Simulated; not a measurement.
# AlH$_{5}$N$_{2}$···CH$_{5}$N: what the fields show

```xyz
15

Al    0.5519   -1.5371    0.1367
H     1.3758   -0.7278   -0.8883
N    -0.5609   -2.8212   -0.4362
N     0.8696   -1.3427    1.8909
H     0.4042    0.9108   -1.1869
N    -0.4857    1.3267   -0.8857
C    -0.2922    2.6532   -0.2852
H    -1.1915   -3.3824    0.1414
H    -0.7205   -3.0405   -1.4225
H     1.4672   -0.6146    2.2895
H     0.4073   -1.8523    2.6479
H    -1.0810    1.3847   -1.7230
H    -1.2652    3.0488    0.0732
H     0.3655    2.5663    0.6049
H     0.1554    3.4282   -0.9566
```

Not at a stationary point (largest force 0.7 eV/Å).

All numbers below come from UKS BLYP/def2-SVP.

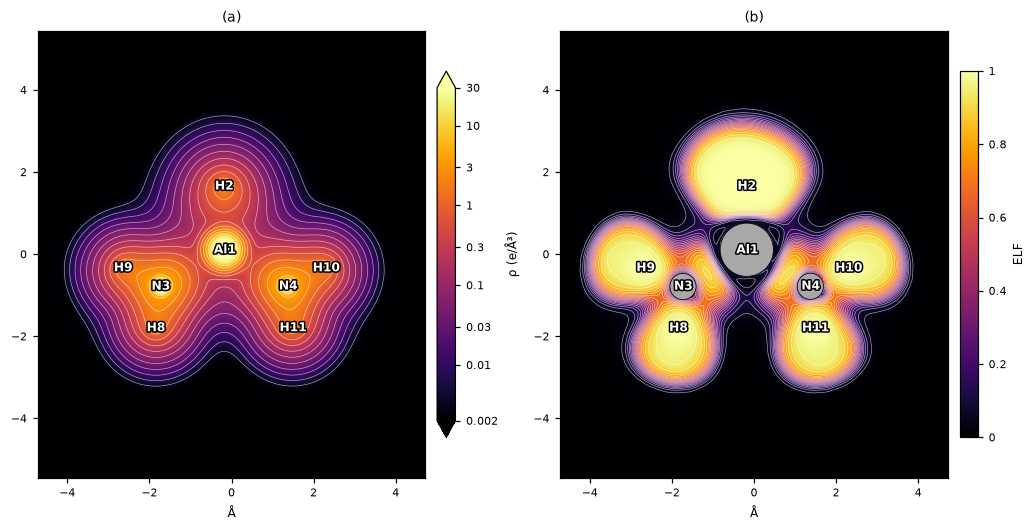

Figure 1. (a) total electron density; (b) ELF on the plane of atoms Al1, N3 and H9. Grey discs cover the atomic cores in the ELF map.

Question: Read the bonding off the picture.

Answer: Atoms in the plane: Al, H and N.
Al–N (1.79 Å): the density is about 0.79 e/Å³ at the midpoint; the ELF peaks at about 0.90 in the valence shell of N, 0.7 Å from its nucleus, and is about 0.60 at the midpoint.
N–H (1.02 Å): ρ is about 2.7 e/Å³ halfway; the ELF climbs to about 1 towards the hydrogen, as it does in any bond to H: a covalent bond by its length.
Al–H (1.54 Å): the density is about 0.55 e/Å³ at the midpoint; the ELF climbs to about 1 towards the hydrogen.

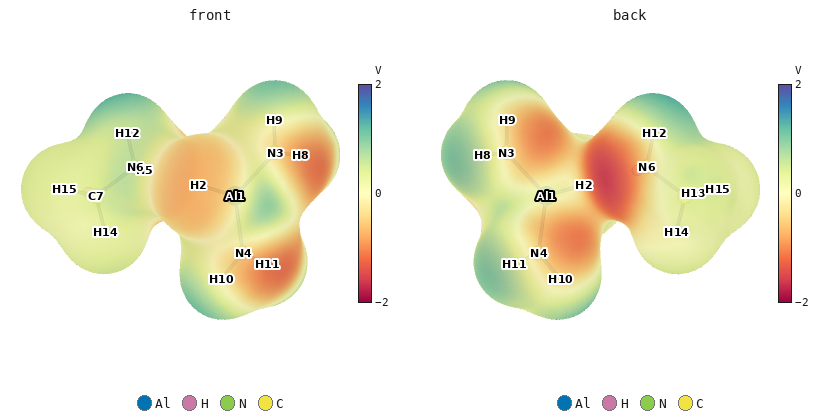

Figure 2. The electrostatic potential painted on the density surface at 0.002 e/bohr³, seen from the front and from behind; red is negative and blue positive.

Question: Which sites attract a positive test charge, and which a negative one?

Answer: A positive charge is drawn to the negative regions and a negative charge to the positive ones. The most negative region (about −1.6 V) lies over N6, the most positive (about +1.2 V) over H12. N6 is a likely acceptor of a hydrogen bond.

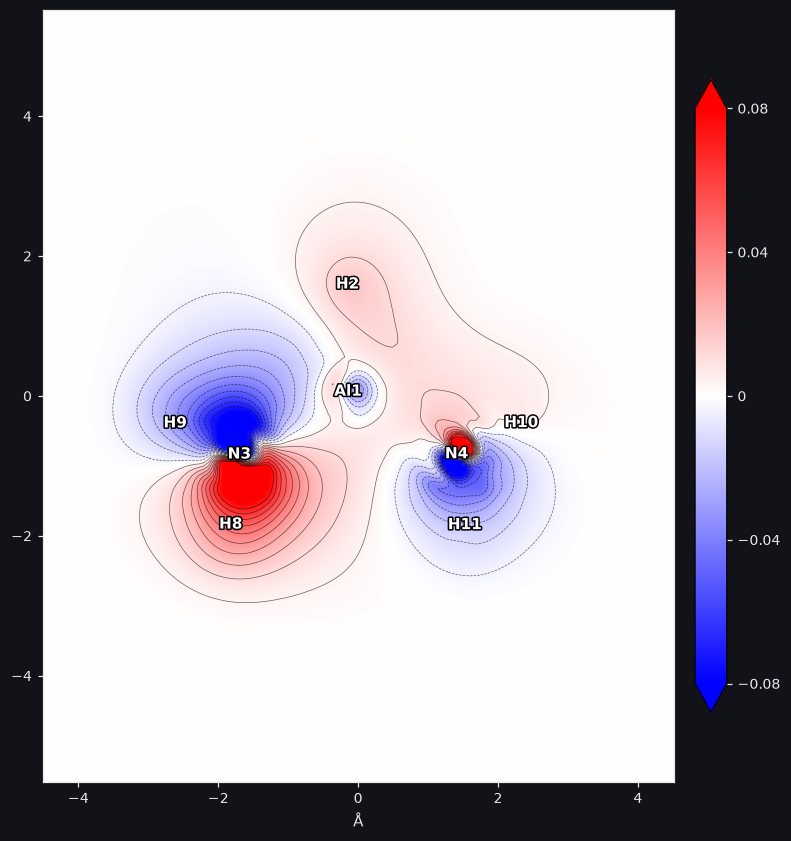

Figure 3. The HOMO on the plane of atoms N3, Al1 and N4 (values in Å⁻³ᐟ²; the overall sign is arbitrary).

Question: What is the character of this orbital?

Answer: It lies mainly on N4 (about 40 %) and N3 (about 40 %); largely a combination of lone pairs on N4 and N3. Its energy is −4.66 eV.

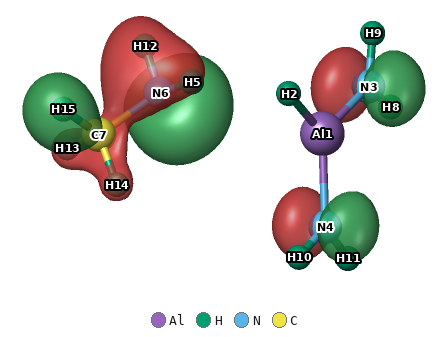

Figure 4. The HOMO−1 at ±0.1 Å⁻³ᐟ² (green and red are the two phases), seen at a tilt.

Question: Where does this orbital lie, and at what energy?

Answer: It lies mainly on N6 (about 55 %), N3 (about 10 %), N4 (about 10 %) and C7 (about 10 %); largely a combination of lone pairs on N6, N3 and N4. Its energy is −4.99 eV.

Run time: the BLYP/def2-SVP relaxation behind this (15 atoms in its input) took 44 s of wall time on 4 threads of Arm Neoverse N1, with a peak memory of 0.2 GiB. Launch command: `dft run input.yaml --threads 4 --pin off --max-ram 5120MiB --backend cpu --events-out ev --progress --plain --runs-dir out`. The host was shared, so the time is rough. The program was a development build.
